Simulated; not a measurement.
# Calculations on BSiNH₆ClF

## 1. Relaxation

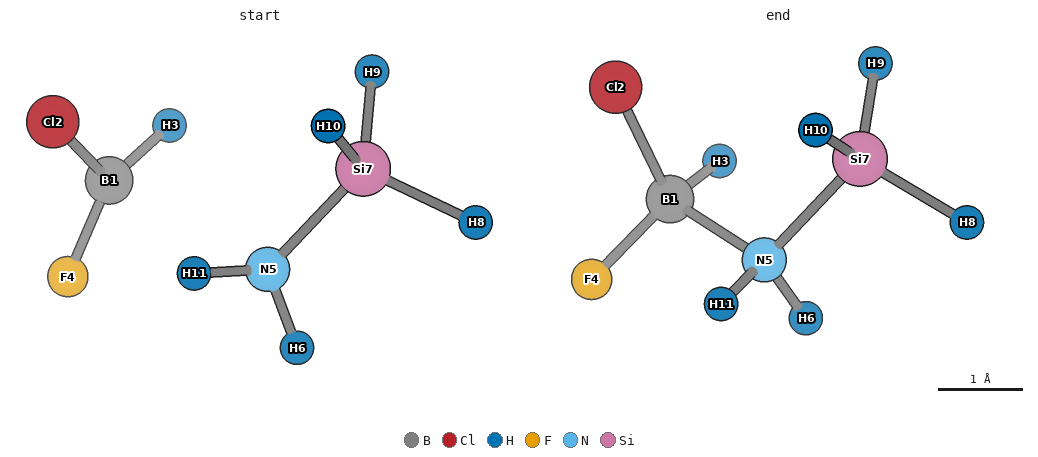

The structure of BSiNH6ClF before (left) and after (right) a relaxation, at one scale.

Style: ball-and-stick. Shown at a tilt.

The run was meant to prepare an end point of a later path (reaction) calculation, from a guessed geometry; whether the relaxed structure still is that end point isn't judged here.

Method: RKS PBE-D4/def2-SVP.

Input
```yaml
crystal:
  periodic: [false, false, false]
  atoms:
    - { symbol: B, position_ang: [0.068688, 0.431427, -0.042578] }
    - { symbol: Cl, position_ang: [-0.476743, 0.963787, 1.621215] }
    - { symbol: H, position_ang: [1.24493, 0.42612, -0.327088] }
    - { symbol: F, position_ang: [-0.869364, 0.260775, -0.961902] }
    - { symbol: "N", position_ang: [-0.09874, -2.09181, 1.006416] }
    - { symbol: H, position_ang: [-0.451515, -2.863884, 0.43562] }
    - { symbol: Si, position_ang: [1.213844, -2.447099, 2.138773] }
    - { symbol: H, position_ang: [1.582675, -3.898358, 1.997148] }
    - { symbol: H, position_ang: [2.436014, -1.617789, 1.85535] }
    - { symbol: H, position_ang: [0.777074, -2.17161, 3.55087] }
    - { symbol: H, position_ang: [-0.897864, -1.57176, 1.425276] }
basis:
  gaussian: { orbitals: def2-SVP }
hamiltonian:
  xc: pbe
  dispersion: d4
relax:
  f_tol: 0.03
  max_steps: 50
output:
  orbitals: {}
```

Launched with:
```bash
dft run input.yaml --threads 4 --pin off --max-ram 5120MiB --backend cpu --events-out ev --progress --plain --runs-dir out
```

Summarise the run.

Over 11 accepted moves (12 points after the start) the energy falls by 0.829 eV. Largest force component: 0.82 eV/Å at the start, 0.023 eV/Å at the end. The line search rejected the trial step at point 11 of the run, counted from 0. The largest move after the best rigid fit is that of H6, 0.76 Å. By element the largest moves are H 0.76 Å, B 0.70 Å, Cl 0.67 Å, F 0.57 Å, N 0.39 Å, Si 0.30 Å. Near-neighbour distances that change, for instance: B1–N5 2.738 → 1.650 Å, B1–Si7 3.789 → 2.912 Å, Cl2–Si7 3.842 → 3.123 Å, N5–Si7 1.770 → 1.852 Å. New bonds form, among them: B1–N5 (2.74 → 1.65 Å). Bond angles that change, for instance: Cl2–B1–H3 120.3° → 112.3°, H9–Si7–H10 108.2° → 115.5°, H3–B1–F4 121.6° → 115.9°. Among other motions, groups turn about N5–Si7 by about 35°. Cost: 17 s on 4 threads of AMD EPYC 7R32 (Zen 2), on a shared host, peak memory 0.2 GiB.

Limits of the set-up: the start holds two separate molecules, 2.6 Å apart at their closest, whose relative position is a soft coordinate.

## 2. Relaxation

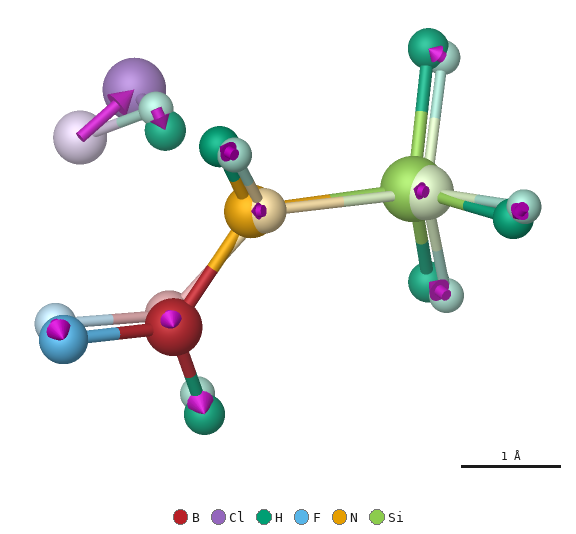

A relaxation of BSiNH6ClF. The starting structure is drawn faded, the final one solid; purple arrows show the displacements, at their true length. The two geometries are superimposed by the best rigid fit.

The picture is a ball-and-stick view, seen from a free direction.

The run was meant to prepare an end point of a later path (reaction) calculation, from a guessed geometry; whether the relaxed structure still is that end point isn't judged here.

These are results of RKS PBE-D4/def2-SVP, not measurements. Set-up: no spin polarisation; force threshold 0.03 eV/Å; at most 50 steps.

### Atoms of which element are displaced furthest, and by how much?

Chlorine: up to 0.76 Å, against 0.37 Å for hydrogen.

### What happened in the run?

The energy falls by 3.93 kcal/mol in 11 accepted moves (12 points after the start). The largest force component goes from 1.7 to 0.016 eV/Å. The line search rejected the trial step at point 7 of the run, counted from 0. The forces were under the threshold at step 8 (counted from 0), but the run went on from there. The Cl atom moves most after the best rigid fit: 0.76 Å. By element the largest moves are Cl 0.76 Å, H 0.37 Å, F 0.32 Å, B 0.24 Å, Si 0.16 Å, N 0.15 Å. Some distances before and after: B–N 1.490 → 1.424 Å, Cl–H 1.339 → 1.316 Å, N–Si 1.773 → 1.787 Å, B–H 1.210 → 1.215 Å.

Limits of the set-up: the start holds two separate molecules, 2.3 Å apart at their closest, whose relative position is a soft coordinate.

## 3. Path

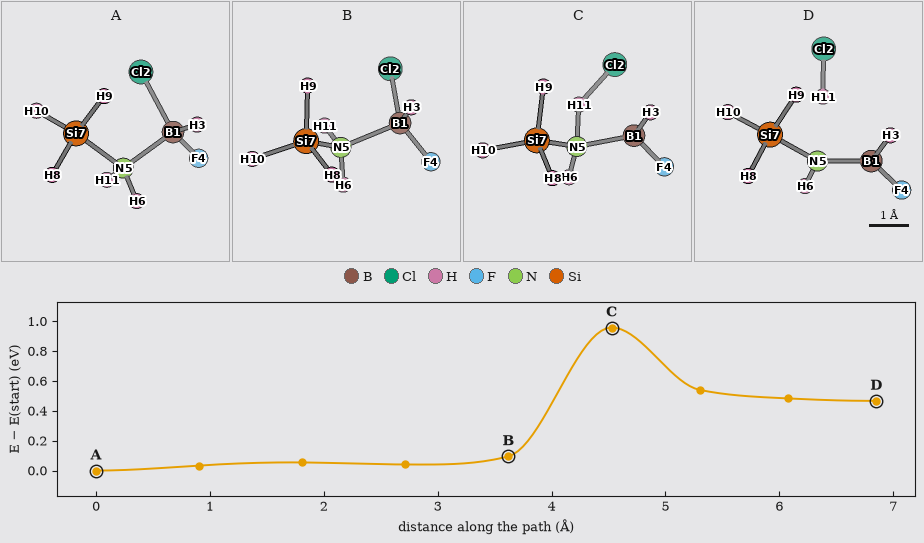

NEB run on BSiNH₆ClF. Images are numbered from 0 (start) to 8 (end). Frames A to D are images 0, 4, 5, 8. The picture is a ball-and-stick view, seen at a tilt.

Theory: RKS PBE-D4/def2-SVP. Set-up: 7 movable images; climbing image; force threshold 0.05 eV/Å; iteration limit 60; starting path through a guess of the saddle point.

Read off the barrier and say what moves.

The path has more than one stage, and so few images may leave a stage unresolved. Breaking: B1–Cl2 (1.88 → 2.43 at the top → 3.63 Å), N5–H11 (1.03 → 1.35 at the top → 2.01 Å). Forming: Cl2–H11 (2.95 → 1.53 at the top → 1.32 Å). The highest point, image 5, lies 0.96 eV above the start and 0.49 eV above the end; the end is at +0.47 eV relative to the start. The band converged in 33 iterations. The largest component of the band force went from 8.2 to 0.022 eV/Å. The climbing image converged on the top of the path. Its vibrational analysis gives one imaginary mode (800i cm⁻¹), as a transition state must have.
